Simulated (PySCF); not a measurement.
C₃H₆NSi (doublet)

```yaml
atoms:
  - { symbol: C, position_ang: [-0.1841, -1.2654, 0.3874] }
  - { symbol: C, position_ang: [-1.3304, -0.6389, -0.0906] }
  - { symbol: N, position_ang: [-1.2651, 0.5656, -0.5889] }
  - { symbol: C, position_ang: [-0.0684, 1.2526, -0.2896] }
  - { symbol: Si, position_ang: [1.2546, -0.1149, 0.1386] }
  - { symbol: H, position_ang: [-0.2155, -2.2709, 0.7704] }
  - { symbol: H, position_ang: [-2.2866, -1.1432, -0.1540] }
  - { symbol: H, position_ang: [0.1628, 1.9520, -1.0927] }
  - { symbol: H, position_ang: [-0.2121, 1.8368, 0.6247] }
  - { symbol: H, position_ang: [2.0690, 0.1820, 1.3180] }
  - { symbol: H, position_ang: [2.0810, -0.3530, -1.0491] }
```

Geometry: GFN2-xTB.

These are results of UKS B3LYP, pcH-1 on C H N Si, non-relativistic, mean-field spin-orbit, GIAO (PySCF), not measurements.

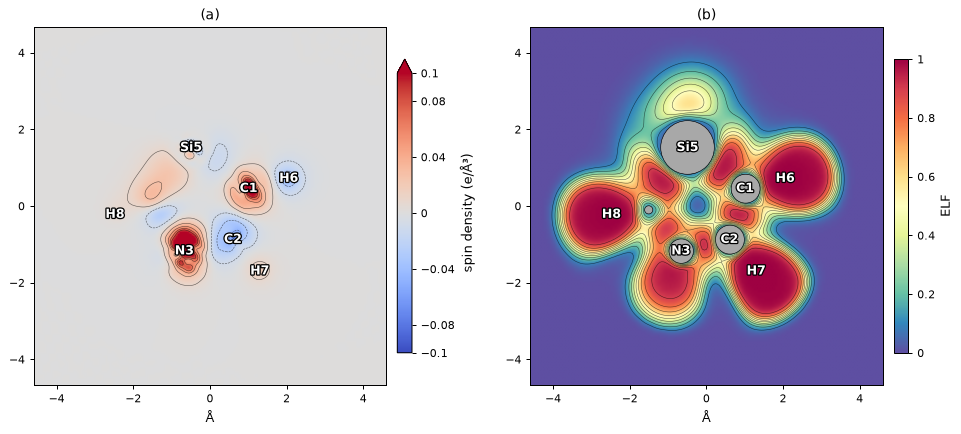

Figure 1. (a) spin density; (b) electron localisation function on the plane of atoms C1, C2 and N3. Grey discs cover the atomic cores in the ELF map.

Describe what can be read from this map.

The plane passes through C, N, Si and H nuclei. C–N (1.31 Å): the ELF peaks at about 0.90 between the atoms: a covalent bond. C–C (1.39 Å): the ELF peaks at about 0.95 between the atoms: localised, covalent bonding. C–Si (1.86 Å): the ELF peaks at about 0.95 between the atoms: localised, covalent bonding. C–H (1.08 Å): the ELF climbs to about 1 towards the hydrogen, as it does in any bond to H; a covalent bond by its length. The ELF also peaks beside N3, away from the bonds: non-bonding electrons, paired or unpaired. The unpaired spin (1 electron) lies mostly on C1 (about 0.4) and N3 (about 0.4), in electrons by Hirshfeld's partition.

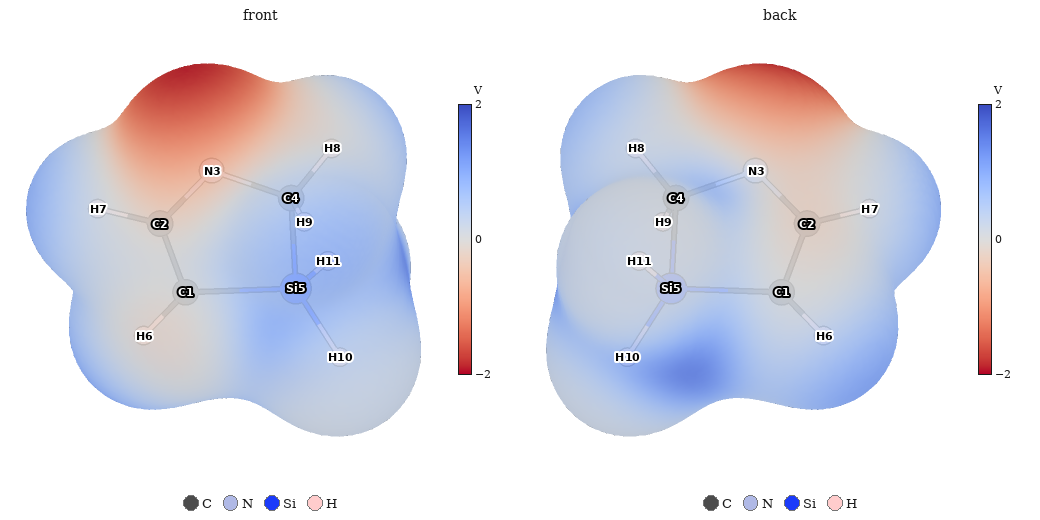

Figure 2. The electrostatic potential painted on the density surface at 0.002 e/bohr³, seen from the front and from behind; red is negative and blue positive.

Which sites attract a positive test charge, and which a negative one?

A positive charge is drawn to the negative regions and a negative charge to the positive ones. The most negative region (about −1.9 V) lies over N3, the most positive (about +1.4 V) over Si5. N3 is a likely acceptor of a hydrogen bond.

Run time: the PySCF run behind this (11 atoms in its input) needed 31 s on one thread of Arm Neoverse V1, with a peak memory of 0.68 GiB. The host was shared with other jobs, which can slow a run.
